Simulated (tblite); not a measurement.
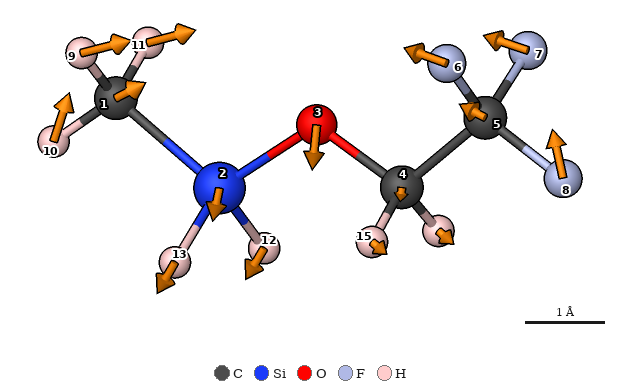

This is a relaxation of C₃H₇F₃OSi. The starting structure is drawn; orange arrows show the displacements, magnified 2 times. The two geometries are superimposed by the best rigid fit.

Style: ball-and-stick. Shown at a tilt.

Method: GFN2-xTB geometry optimisation, gas phase (tblite 0.8.0). 

What did the optimiser do to the structure, and how much energy did it gain?

Over 42 geometry steps the energy falls by 19.2 kJ/mol. The atom that moves furthest after the best rigid fit is an H atom (0.38 Å). By element the largest moves are H 0.38 Å, F 0.34 Å, O 0.30 Å, C 0.25 Å, Si 0.23 Å. Some distances before and after: C–O 1.450 → 1.376 Å, C–Si 1.861 → 1.885 Å, O–Si 1.662 → 1.638 Å, C–C 1.538 → 1.526 Å. Among the angles between lasting bonds that change: C–Si–O 112.5° → 101.8°, Si–O–C 117.3° → 127.4°, C–Si–H 110.2° → 113.7°. The run took 0.52 s on 1 thread of Intel(R) Xeon(R) Processor @ 2.50GHz (shared host).
